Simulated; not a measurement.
**GdMg: geometry relaxation (part 1 of 2)**

GdMg (Pm-3m, 2 atoms in the cell), computed with DFT PBE, scalar-relativistic, plane waves, PAW, spin-polarised.

The structure was built on a prototype by a generator; it need not be a known phase. Figures and captions count atoms from 1; the log counts them from 0 in places.

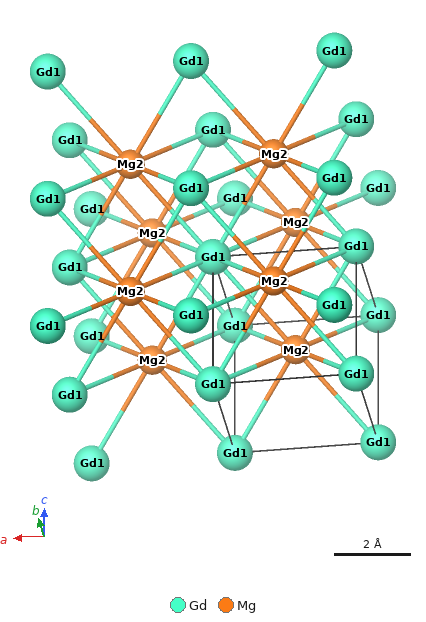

*The starting structure (ball-and-stick view of the cell of the calculation, repeated 2 × 2 × 2, seen at an oblique angle; atoms are numbered from 1 in the order of the input).*

Near neighbours in the crystal (not all of them lie inside the picture): Gd has 8 Mg at 3.31 Å; Mg has 8 Gd at 3.31 Å.

### Results in brief

| quantity | value |
| --- | --- |
| outcome | converged |
| space group (tolerance 0.01 Å) | Pm-3m (221) |
| electrons treated | 28 |
| free energy | −11256.2370 eV |
| Fermi energy | 9.341 eV |
| gap on the k-point mesh | none (metallic) |
| net moment of the cell | 7.59 μB |
| integrated absolute moment | 7.59 μB |
| pressure | 0.03 GPa |
| final volume | 56.36 Å³ |
| largest force (length of the vector) at the end | under 0.001 eV/Å |
| final cell | a = 3.834 Å, b = 3.834 Å, c = 3.834 Å, α = 90.00°, β = 90.00°, γ = 90.00° |
| hardware | 4 threads of Arm Neoverse V1, 24 GiB of memory available, shared host |
| wall time | 13 s (CPU time 48 s) |
| peak memory | 0.49 GiB |

### Notes

The electronic state found may not be the lowest one.

### Input file
```yaml
crystal:
  lattice:
    - [3.8239986272, 0.0, 0.0]
    - [0.0, 3.8239986272, 0.0]
    - [0.0, 0.0, 3.8239986272]
  atoms:
    - { symbol: Gd, position: [0.0, 0.0, 0.0], spin: 7.96 }
    - { symbol: Mg, position: [0.5, 0.5, 0.5] }
basis:
  ecutwfc: 420
kpoints:
  mp_grid: { grid: [12, 12, 12] }
hamiltonian:
  xc: pbe
scf:
  occupations: { method: gaussian, width: 0.1 }
output:
  forces: true
  stress: true
  eigenvalues: true
  populations: true
  write_density: true
  write_potential: true
  elf: true
  volumetric_format: npy
magnetization:
  spin_polarized: true
relax:
  adjacent_minimum: "off"
  f_tol: 0.005
  max_steps: 80
  cell: { stress_tol: 0.05 }
```

Launched with:
```bash
dft run input.yaml --threads 4 --pin off --max-ram 10240MiB --backend cpu --events-out ev --progress --plain --runs-dir out
```

### Log
```
Warning: where an SCF of this run starts from atoms to list the orders of its open shells, Gd (site 0, from 0) starts with 6.64 μB on its 4f shell and 0.64 μB on its 5d shell, in the place of the 7.96 μB that the deck gives it: its open shells can hold no more by Hund's first rule. To start from spheres of the given moment, type scf.initial_density.shell_occupations: []
Gd: projections on atomic orbitals take those of the free atom [Kr 4d10] 4f7 5s2 5p6 5d1 6s2, of charge +0.00 (hamiltonian.pseudopotentials.projection_atoms); the dataset's partial waves leave at most 2.5e-4 of an orbital's norm unspanned inside its sphere
Engine: dft, aarch64-unknown-linux-gnu
Pseudopotentials: kind: paw
Pseudopotential: Gd, paw, valence charge 18, recommended cutoff 420 eV (normal), Gd.paw
Pseudopotential: Mg, paw, valence charge 10, recommended cutoff 420 eV (normal), Mg.paw
Functional definition: PBE
  parameter kappa = 0.804
  parameter beta = 0.06672455060314922
  exchange = pbe_x(kappa = kappa, mu = beta*pi^2/3)
  correlation = pbe_c(beta = beta)
Crystal: 2 atoms, lattice volume = 55.918 Å³
Basis set: ecut = 420 eV, 1045 PW (Γ), exchange–correlation on 54×54×54 points (8 copies of the dense FFT grid, shifted against one another)
Bands: 22, of which v1, the nominal top of the filled ones, is band 14 counted from 1 (13 counted from 0)
Symmetry: 48 space group operations
Space group: Pm-3m (ITA 221), of the structure as read, at distance tolerance 3.8e-5 Å
Magnetic group: BNS 221.92 (UNI 1594), of the structure as read, at distance tolerance 3.8e-5 Å
k-points: 84 of 1728
Non-local potential: Gd, projectors of the file, l = 0: 3, l = 1: 2, l = 2: 2, l = 3: 3
Non-local potential: Mg, projectors of the file, l = 0: 3, l = 1: 2, l = 2: 1
PAW form: soft (Blöchl's): semilocal exchange-correlation on the pseudo side does not see the compensation charge
PAW one-centre angular grid: Gd, 590 points (default); XC on 64 Gauss nodes
PAW one-centre angular grid: Mg, 110 points (default); XC on 64 Gauss nodes
Initial density: superposition of atomic densities (chi_scale 0.1, normalization cell)
Starting moments: Σ|m| = 7.96 μB on 1 of 2 sites
Initial wavefunctions: pseudopotential atomic-orbital guess
Functional: x = pbe(κ = 0.804, μ = 0.2195149727645171), c = pbe(β = 0.06672455060314922)
iter 1 solved again at ethr=6.63e-4 eV; its pass at ethr=3.10e-3 eV (dr2=1.86e-1 eV) is discarded
SCF iter   1: F=—  HF=-11256.027999 eV  |F-HF|=—  |Δ(HF+E_count)|=         —  Δρ=2.07e-2 (↑9.00e-3 ↓2.07e-2)  dr2=1.84e-1  dr2_m=9.07e-2  M=7.289 μB ∫|m|=7.289 μB  β_m=0.30  ethr=6.63e-4  ⟨swp⟩=1.0  Hψ=20504  notcnv=0
Mixer restart at iter 1: flushing history
preconditioner: auto → Kerker (q_TF=auto, 2.431 Å⁻¹)  [metal: Δε(μ)=0.011 eV  Ē_g=5.156 eV  σ=0.100 eV  W_gap=0.06  n_scr=18 (ndim 8)  ℏωp=17.2 eV  f_vac=0.000  D(μ)=3.76/eV (n_scr^D=32)]
spin=Collinear: Kerker preconditioning applied to the charge; magnetization (m = ρ↑ − ρ↓) channel mixes plain (no charge-response kernel on spin).
SCF iter   2: F=—  HF=-11256.084288 eV  |F-HF|=—  |Δ(HF+E_count)|=   5.63e-2  Δρ=1.77e-2 (↑7.28e-3 ↓1.77e-2)  dr2=1.47e-1  dr2_m=6.32e-2  M=7.318 μB ∫|m|=7.319 μB  β_m=0.42  ethr=6.59e-4  ⟨swp⟩=1.5  Hψ=4136  notcnv=0  defer=7
SCF iter   3: F=—  HF=-11256.210887 eV  |F-HF|=—  |Δ(HF+E_count)|=   1.27e-1  Δρ=7.22e-3 (↑3.12e-3 ↓7.22e-3)  dr2=2.80e-2  dr2_m=1.08e-2  M=7.450 μB ∫|m|=7.452 μB  β_m=0.72  ethr=5.24e-4  ⟨swp⟩=2.6  Hψ=7115  notcnv=0
SCF iter   4: F=—  HF=-11256.236698 eV  |F-HF|=—  |Δ(HF+E_count)|=   2.58e-2  Δρ=1.18e-3 (↑1.18e-3 ↓1.07e-3)  dr2=1.94e-3  dr2_m=2.84e-4  M=7.573 μB ∫|m|=7.576 μB  β_m=0.65  ethr=9.98e-5  ⟨swp⟩=2.1  Hψ=7670  notcnv=0  defer=1
SCF iter   5: F=—  HF=-11256.236347 eV  |F-HF|=—  |Δ(HF+E_count)|=   3.51e-4  Δρ=6.15e-4 (↑6.15e-4 ↓5.14e-4)  dr2=2.76e-4  dr2_m=7.44e-5  M=7.575 μB ∫|m|=7.578 μB  β_m=0.67  ethr=6.92e-6  ⟨swp⟩=2.0  Hψ=6639  notcnv=0  defer=1
SCF iter   6: F=—  HF=-11256.236494 eV  |F-HF|=—  |Δ(HF+E_count)|=   1.47e-4  Δρ=2.69e-4 (↑2.69e-4 ↓1.83e-4)  dr2=8.15e-5  dr2_m=8.44e-6  M=7.584 μB ∫|m|=7.586 μB  β_m=0.83  ethr=9.84e-7  ⟨swp⟩=2.4  Hψ=5681  notcnv=0  defer=1
SCF iter   7: F=—  HF=-11256.236493 eV  |F-HF|=—  |Δ(HF+E_count)|=   5.87e-7  Δρ=5.69e-5 (↑4.49e-5 ↓5.69e-5)  dr2=6.91e-6  dr2_m=2.09e-7  M=7.588 μB ∫|m|=7.590 μB  β_m=0.92  ethr=2.91e-7  ⟨swp⟩=1.7  Hψ=3907  notcnv=0  defer=1
SCF iter   8: F=—  HF=-11256.236498 eV  |F-HF|=—  |Δ(HF+E_count)|=   4.30e-6  Δρ=1.29e-5 (↑1.01e-5 ↓1.29e-5)  dr2=2.38e-7  dr2_m=2.52e-8  M=7.589 μB ∫|m|=7.591 μB  β_m=0.96  ethr=2.47e-8  ⟨swp⟩=2.0  Hψ=5560  notcnv=0  defer=1
iter 9 did not close the SCF: its close was put off until two iterations running show no level that it waits for move by more than its bar (scf_convergence_deferred on its scf_iter line)
SCF iter   9: F=-11256.236498 eV  HF=-11256.236498 eV  |F-HF|=4.33e-8  |Δ(HF+E_count)|=   1.49e-7  Δρ=1.24e-5 (↑5.67e-6 ↓1.24e-5)  dr2=8.75e-8  dr2_m=2.34e-8  M=7.589 μB ∫|m|=7.591 μB  β_m=0.98  ethr=3.57e-10  ⟨swp⟩=6.8  Hψ=22530  notcnv=0
iter 10 did not close the SCF: its close was put off until two iterations running show no level that it waits for move by more than its bar (scf_convergence_deferred on its scf_iter line)
SCF iter  10: F=-11256.236498 eV  HF=-11256.236498 eV  |F-HF|=1.77e-9  |Δ(HF+E_count)|=   2.96e-8  Δρ=2.45e-6 (↑1.99e-6 ↓2.45e-6)  dr2=2.79e-9  dr2_m=1.44e-9  M=7.589 μB ∫|m|=7.591 μB  β_m=0.99  ethr=3.13e-10  ⟨swp⟩=6.1  Hψ=21098  notcnv=0
SCF iter  11: F=-11256.236498 eV  HF=-11256.236498 eV  |F-HF|=1.04e-10  |Δ(HF+E_count)|=   5.43e-9  Δρ=4.91e-7 (↑4.45e-7 ↓4.91e-7)  dr2=2.68e-10  dr2_m=6.19e-11  M=7.589 μB ∫|m|=7.591 μB  ethr=9.96e-12  ⟨swp⟩=5.4  Hψ=18995  notcnv=0
SCF 1 converged in 11 iterations: F = -11256.236498 eV  dr2 = 2.68e-10
  greatest PAW one-centre occupation: 1.000 electrons in one spin orbital (limit 2), on the Mg atom at site 1 (counted from 0), in its partial waves of l = 0
relax step   1: F+E_penalty+E_count = -11256.23649797 eV  Δ(F+E_penalty+E_count) = +0.000e0 eV  max|allowed force component| = 4.602e-30 eV/Å  Δτ_max = 0.0000 Å  P = +0.331 GPa  Ω = 55.918 Å³  (11 SCF iters, dr2 threshold 1.00e-7 eV, accepted)
Crystal: 2 atoms, lattice volume = 56.358 Å³
Basis set: ecut = 420 eV, 1141 PW (Γ), exchange–correlation on 54×54×54 points (8 copies of the dense FFT grid, shifted against one another)
Initial density: handed on by an earlier stage of this run
Starting moments: Σ|m| = 7.96 μB on 1 of 2 sites; this step starts from the density that it was given
Initial wavefunctions: those handed on with the density
iter 1 solved again at ethr=1.00e-6 eV; its pass at ethr=3.10e-3 eV (dr2=2.81e-4 eV) is discarded
SCF iter   1: F=—  HF=-11256.236686 eV  |F-HF|=—  |Δ(HF+E_count)|=         —  Δρ=1.30e-3 (↑7.98e-4 ↓1.30e-3)  dr2=1.28e-4  dr2_m=5.60e-4  M=7.585 μB ∫|m|=7.587 μB  β_m=0.65  ethr=1.00e-6  ⟨swp⟩=2.0  Hψ=18254  notcnv=0
preconditioner: auto → Kerker (q_TF=auto, 2.428 Å⁻¹)  [metal: Δε(μ)=0.012 eV  Ē_g=5.200 eV  σ=0.100 eV  W_gap=0.07  n_scr=18 (ndim 8)  ℏωp=17.1 eV  f_vac=0.000  D(μ)=2.13/eV (n_scr^D=18)]
spin=Collinear: Kerker preconditioning applied to the charge; magnetization (m = ρ↑ − ρ↓) channel mixes plain (no charge-response kernel on spin).
SCF iter   2: F=—  HF=-11256.236900 eV  |F-HF|=—  |Δ(HF+E_count)|=   2.13e-4  Δρ=4.78e-4 (↑4.76e-4 ↓4.78e-4)  dr2=2.22e-6  dr2_m=1.17e-4  M=7.586 μB ∫|m|=7.588 μB  β_m=0.64  ethr=4.58e-7  ⟨swp⟩=1.9  Hψ=5249  notcnv=0
SCF iter   3: F=—  HF=-11256.236935 eV  |F-HF|=—  |Δ(HF+E_count)|=   3.52e-5  Δρ=2.31e-4 (↑7.74e-5 ↓2.31e-4)  dr2=1.80e-5  dr2_m=1.11e-5  M=7.587 μB ∫|m|=7.589 μB  β_m=0.62  ethr=7.94e-9  ⟨swp⟩=3.0  Hψ=6839  notcnv=0
SCF iter   4: F=—  HF=-11256.236936 eV  |F-HF|=—  |Δ(HF+E_count)|=   1.39e-6  Δρ=1.89e-5 (↑1.89e-5 ↓1.76e-5)  dr2=3.69e-7  dr2_m=7.20e-8  M=7.588 μB ∫|m|=7.590 μB  β_m=0.81  ethr=7.94e-9  ⟨swp⟩=2.6  Hψ=6680  notcnv=0
SCF iter   5: F=-11256.236936 eV  HF=-11256.236936 eV  |F-HF|=5.06e-8  |Δ(HF+E_count)|=   2.50e-7  Δρ=1.77e-5 (↑6.41e-6 ↓1.77e-5)  dr2=1.62e-7  dr2_m=4.00e-8  M=7.588 μB ∫|m|=7.591 μB  ethr=7.14e-10  ⟨swp⟩=7.4  Hψ=25110  notcnv=0
SCF 2 converged in 5 iterations: F = -11256.236936 eV  dr2 = 1.62e-7
relax step   2: F+E_penalty+E_count = -11256.23693636 eV  Δ(F+E_penalty+E_count) = -4.384e-4 eV  max|allowed force component| = 4.470e-29 eV/Å  Δτ_max = 0.0000 Å  P = +0.032 GPa  Ω = 56.358 Å³  energy of the carried Pulay correction = -5.752e-5 eV  (5 SCF iters, dr2 threshold 2.00e-7 eV, accepted)
Initial wavefunctions: pseudopotential atomic-orbital guess (no wavefunctions were taken with the density)
iter 1 solved again at ethr=1.06e-8 eV; its pass at ethr=3.10e-3 eV (dr2=2.98e-6 eV) is discarded
SCF iter   1: F=—  HF=-11256.236993 eV  |F-HF|=—  |Δ(HF+E_count)|=         —  Δρ=1.52e-5 (↑1.30e-5 ↓1.52e-5)  dr2=5.69e-8  dr2_m=1.75e-8  M=7.588 μB ∫|m|=7.590 μB  β_m=0.65  ethr=1.06e-8  ⟨swp⟩=3.6  Hψ=28398  notcnv=0
preconditioner: auto → Kerker (q_TF=auto, 2.428 Å⁻¹)  [metal: Δε(μ)=0.008 eV  Ē_g=5.201 eV  σ=0.100 eV  W_gap=0.05  n_scr=18 (ndim 8)  ℏωp=17.1 eV  f_vac=0.000  D(μ)=2.13/eV (n_scr^D=18)]
spin=Collinear: Kerker preconditioning applied to the charge; magnetization (m = ρ↑ − ρ↓) channel mixes plain (no charge-response kernel on spin).
SCF iter   2: F=—  HF=-11256.236994 eV  |F-HF|=—  |Δ(HF+E_count)|=   1.35e-6  Δρ=8.37e-6 (↑6.18e-6 ↓8.37e-6)  dr2=4.16e-8  dr2_m=5.61e-9  M=7.588 μB ∫|m|=7.591 μB  β_m=0.65  ethr=2.03e-10  ⟨swp⟩=2.1  Hψ=5762  notcnv=0
SCF iter   3: F=—  HF=-11256.236995 eV  |F-HF|=—  |Δ(HF+E_count)|=   2.13e-7  Δρ=3.97e-6 (↑2.29e-6 ↓3.97e-6)  dr2=6.73e-9  dr2_m=3.02e-9  M=7.588 μB ∫|m|=7.591 μB  β_m=0.82  ethr=1.49e-10  ⟨swp⟩=2.1  Hψ=5011  notcnv=0
SCF iter   4: F=—  HF=-11256.236995 eV  |F-HF|=—  |Δ(HF+E_count)|=   1.55e-8  Δρ=1.88e-6 (↑1.27e-6 ↓1.88e-6)  dr2=1.48e-9  dr2_m=6.77e-10  M=7.589 μB ∫|m|=7.591 μB  β_m=0.91  ethr=2.40e-11  ⟨swp⟩=2.0  Hψ=5889  notcnv=0
SCF iter   5: F=—  HF=-11256.236995 eV  |F-HF|=—  |Δ(HF+E_count)|=   4.81e-8  Δρ=2.28e-7 (↑1.80e-7 ↓2.28e-7)  dr2=6.92e-11  dr2_m=7.10e-12  M=7.589 μB ∫|m|=7.591 μB  β_m=0.96  ethr=5.27e-12  ⟨swp⟩=2.0  Hψ=5928  notcnv=0
SCF iter   6: F=—  HF=-11256.236995 eV  |F-HF|=—  |Δ(HF+E_count)|=  6.55e-11  Δρ=7.79e-8 (↑5.15e-8 ↓7.79e-8)  dr2=1.08e-11  dr2_m=3.91e-13  M=7.589 μB ∫|m|=7.591 μB  β_m=0.98  ethr=1.00e-12  ⟨swp⟩=2.2  Hψ=5184  notcnv=0
SCF iter   7: F=-11256.236995 eV  HF=-11256.236995 eV  |F-HF|=3.64e-12  |Δ(HF+E_count)|=  3.64e-12  Δρ=4.09e-8 (↑2.46e-8 ↓4.09e-8)  dr2=1.24e-12  dr2_m=2.38e-13  M=7.589 μB ∫|m|=7.591 μB  ethr=1.00e-12  ⟨swp⟩=4.6  Hψ=15266  notcnv=0
SCF 3 converged in 7 iterations: F = -11256.236995 eV  dr2 = 1.24e-12
relax step   3: F+E_penalty+E_count = -11256.23699469 eV  Δ(F+E_penalty+E_count) = -5.833e-5 eV  max|allowed force component| = 2.077e-29 eV/Å  Δτ_max = 0.0000 Å  P = +0.033 GPa  Ω = 56.358 Å³  stress off target by 3.28e-2 GPa  SCF on the basis re-selected at this cell (its energy is not comparable with the rows above)  (7 SCF iters)
```
